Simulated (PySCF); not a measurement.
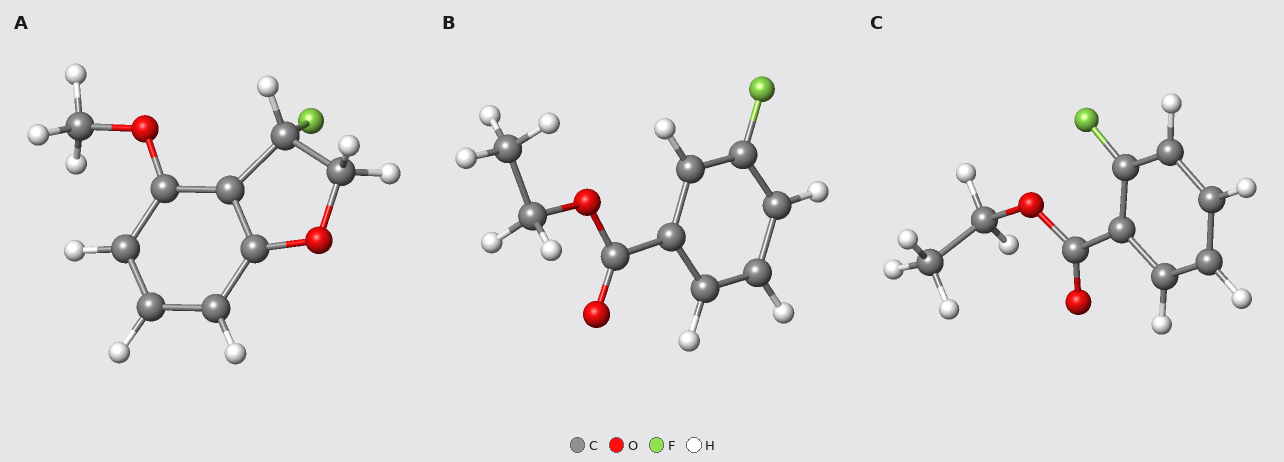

Simulated data, not a measurement (program: PySCF).

```xyz
21
charge 0, multiplicity 1
C     2.8326   -1.2954   -0.5787
O     1.4354   -1.3027   -0.4053
C     0.8152   -0.1386   -0.0956
C     1.4454    1.0880    0.1177
C     0.7070    2.2144    0.4458
C    -0.6699    2.1808    0.5825
C    -1.2944    0.9637    0.3695
C    -0.5696   -0.1741    0.0331
C    -1.5335   -1.3036   -0.1659
F    -1.5729   -1.7257   -1.4859
C    -2.8719   -0.6424    0.2133
O    -2.6264    0.7369    0.4711
H     3.3492   -1.0094    0.3431
H     3.1325   -0.6245   -1.3894
H     3.0997   -2.3178   -0.8399
H     2.5160    1.1744    0.0278
H     1.2272    3.1474    0.6028
H    -1.2397    3.0573    0.8391
H    -1.2996   -2.2014    0.4156
H    -3.5830   -0.7242   -0.6136
H    -3.3082   -1.0861    1.1125
```

Which panel shows the molecule in this file?

Answer. A. The file holds C9H9FO2, `COc1cccc2c1[C@H](F)CO2`.

Run times: 3 timed runs behind this (inputs of 21 atoms) needed 63 to 66 s of wall time each, on one thread (processor not recorded).
